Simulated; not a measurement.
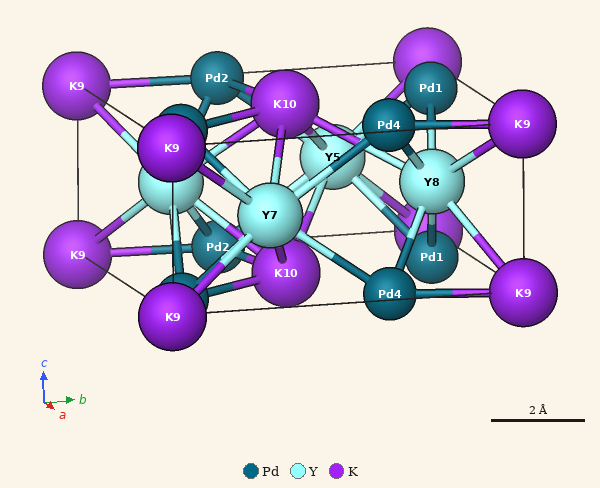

The starting structure (ball-and-stick view of the cell of the calculation, seen slightly off an axis; atoms are numbered from 1 in the order of the input).

## Molecular dynamics, with input and output: KY2Pd2

KY2Pd2 (P1, 10 atoms in the cell), set up with DFT, PBE, plane waves, norm-conserving potentials, spin-orbit coupling.

The structure is a cell in which some sites were substituted by a generator.

The input
```yaml
crystal:
  lattice:
    - [7.828768, 0.137767, -0.086877]
    - [0.137767, 7.775657, 0.101026]
    - [-0.041814, 0.048624, 3.684484]
  atoms:
    - { symbol: Pd, position: [0.380362, 0.903951, 0.987321] }
    - { symbol: Pd, position: [0.133672, 0.362073, 0.034447] }
    - { symbol: Pd, position: [0.619468, 0.127663, 0.934846] }
    - { symbol: Pd, position: [0.874862, 0.651353, 0.987262] }
    - { symbol: "Y", position: [0.151725, 0.685005, 0.527583] }
    - { symbol: "Y", position: [0.32436, 0.177118, 0.514367] }
    - { symbol: "Y", position: [0.818107, 0.326902, 0.476871] }
    - { symbol: "Y", position: [0.680477, 0.825727, 0.555874] }
    - { symbol: K, position: [0.983495, 0.002122, 0.983734] }
    - { symbol: K, position: [0.486542, 0.460035, 0.996952] }
kpoints:
  mp_grid: { grid: [2, 2, 4] }
magnetization:
  spin_polarized: true
  spin_orbit: true
scf:
  occupations: { method: cold, width: 0.15 }
  max_iter: 100
hamiltonian:
  pseudopotentials: { kind: nc }
  xc: pbe
basis:
  ecutwfc: 420
md:
  timestep: 1.0
  n_steps: 8
  ensemble: nvt_langevin
  temperature: 300.0
  initial_velocities: maxwell_boltzmann
  seed: 904284
```

Hardware: 2 CPU threads, shared host.

Run as:
```bash
dft run input.yaml --threads 2 --pin off --max-ram 2560MiB --backend cpu --events-out ev --progress --plain --runs-dir out
```

Output
```
Error: 2 input errors — fix all and re-run
  1. inconsistent input (magnetization.spin_orbit, magnetization.noncollinear): true requires noncollinear: true — spin–orbit coupling acts on 2-spinor wavefunctions; set both flags
  2. inconsistent input (magnetization.spin_orbit, hamiltonian.pseudopotentials.kind): true requires a fully-relativistic hamiltonian.pseudopotentials.kind (nc_fr or paw_fr), or kind: all_electron without datasets and paw, which then solves Dirac's equation on LAPW. paw_fr resolves this project's PAW files (source: dft) by j as it reads them
```

Outcome

- outcome: refused by the program
- space group of the start (tolerance 0.01 Å): P1 (1)

Diagnosis

This input holds a deliberate fault: spin-orbit coupling on scalar files (`magnetization` and `hamiltonian.pseudopotentials`). The program refused the input: “2 input errors — fix all and re-run 1. inconsistent input (magnetization.spin_orbit, magnetization.noncollinear): true requires noncollinear: true — spin–orbit coupling acts on 2-spinor wavefunctions; set both flags 2 …”

The run behind this (10 atoms in its input) lasted 0.01 s of wall time on 2 threads (processor not recorded). The program was a development build.
